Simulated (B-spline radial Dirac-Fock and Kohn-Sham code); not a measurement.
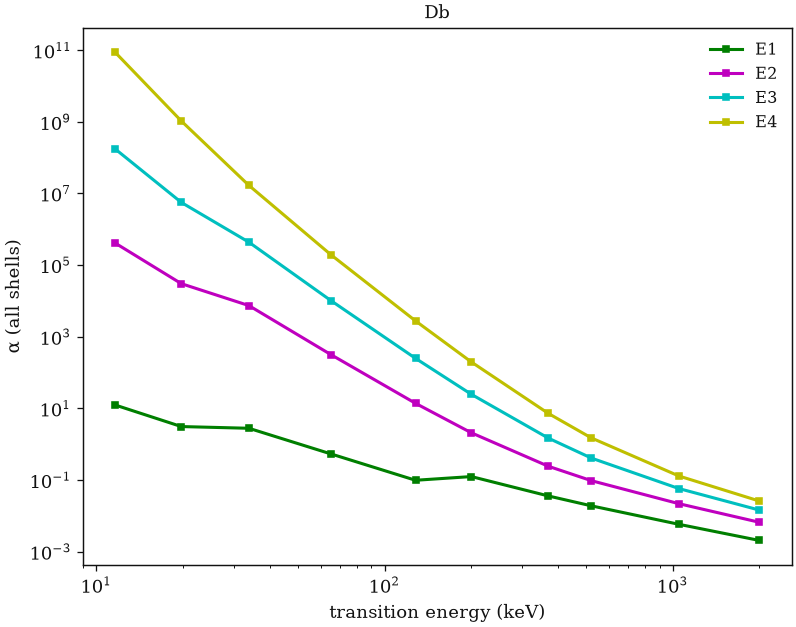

Total internal conversion coefficients against transition energy, at the marked points and joined by straight lines (also across edges). The total sums all shells and leaves out internal pair formation. Species: dubnium (Z = 105). Method: a Dirac–Hartree–Slater potential of the neutral atom, no hole, surface-current nucleus (computed with a radial B-spline solver).

Above what energy does an E1 transition emit more photons than conversion electrons?

Between 33.8 and 65.2 keV, where α drops through 1.

How do the multipoles rank at 33.8 keV?

E4 (1.68 × 10⁷), E3 (437000), E2 (7410), E1 (2.78).
